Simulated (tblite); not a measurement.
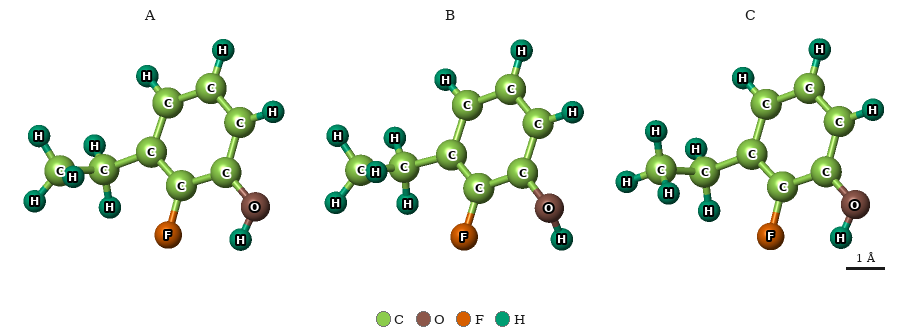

3 geometries from one relaxation of C₈H₉FO, in shuffled order. A ball-and-stick model, seen at a tilt.

All numbers below come from GFN2-xTB geometry optimisation, gas phase (tblite). 

**Order the frames from highest to lowest energy.**

B, A, C. They are steps 0, 19, 71, at +14.2 kcal/mol, +2.00 kcal/mol relative to the last. The energy falls by 14.2 kcal/mol in 71 geometry steps. An H atom moves most after the best rigid fit: 0.69 Å. Largest moves by element: H 0.69 Å, O 0.25 Å, F 0.22 Å, C 0.14 Å. Among the contacts that change: H–O 1.021 → 0.967 Å, C–O 1.392 → 1.355 Å, C–H 1.117 → 1.088 Å, C–H 1.099 → 1.078 Å. Among the angles between lasting bonds that change: C–O–H 117.8° → 109.3°, C–C–C 115.1° → 121.8°, C–C–C 124.7° → 120.9°. Groups turn about C–O by about 60°, C–C by about 45°.

Run time: the GFN2-xTB geometry optimisation behind this (19 atoms in its input) needed 0.44 s (wall time) on one thread of Arm Neoverse V2, with a peak memory of 0.18 GiB. The host was shared with other jobs, which can slow a run.
